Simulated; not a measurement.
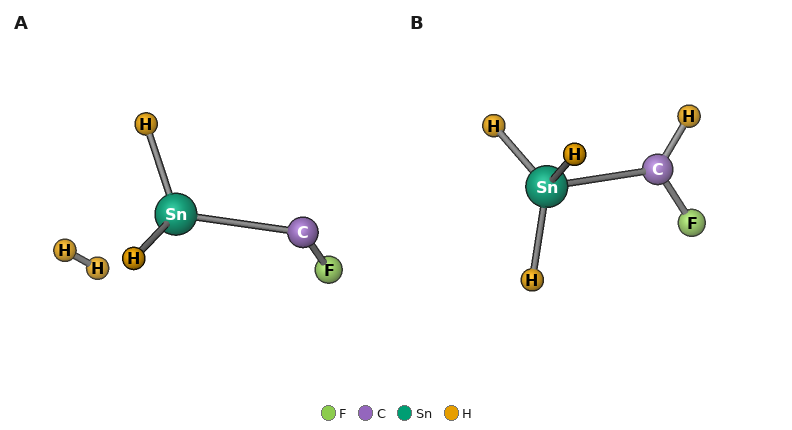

2 stationary structures of one formula. The species has charge +1 and is a spin singlet. Geometries: PBE0-D4/def2-TZVP. Electronic energies: RHF-CCSD(T) (frozen core)/def2-TZVPP, without zero-point energy. No frequency run is at hand to confirm each as a minimum. Each is one conformer, not always the lowest.

### Which is lowest in energy, and by how much?

B is lowest (Cs); A lies 52.2 kcal/mol above it (Cs).

Give E(B) − E(A) in kcal/mol at these levels too: PBE0-D4/def2-TZVPP; r2SCAN-D4/def2-TZVPP; ωB97M-V/def2-TZVPP; RHF-CCSD(T) (frozen core)/def2-TZVPP; B3LYP-D4/def2-TZVPP; PBE-D4/def2-TZVPP; PBE0-D4/def2-TZVP.

| level | E(B) − E(A) (kcal/mol) |
| --- | --- |
| PBE0-D4/def2-TZVPP | −52.9 |
| r2SCAN-D4/def2-TZVPP | −49.9 |
| ωB97M-V/def2-TZVPP | −54.1 |
| RHF-CCSD(T) (frozen core)/def2-TZVPP | −52.2 |
| B3LYP-D4/def2-TZVPP | −49.2 |
| PBE-D4/def2-TZVPP | −46.2 |
| PBE0-D4/def2-TZVP | −52.9 |

Timing: 14 timed runs behind this (inputs of 7 atoms) took 3 s to 2.5 min of wall time each (median 6.3 s), on 2 threads of Arm Neoverse N1. The hosts were shared with other jobs. The program was a development build.
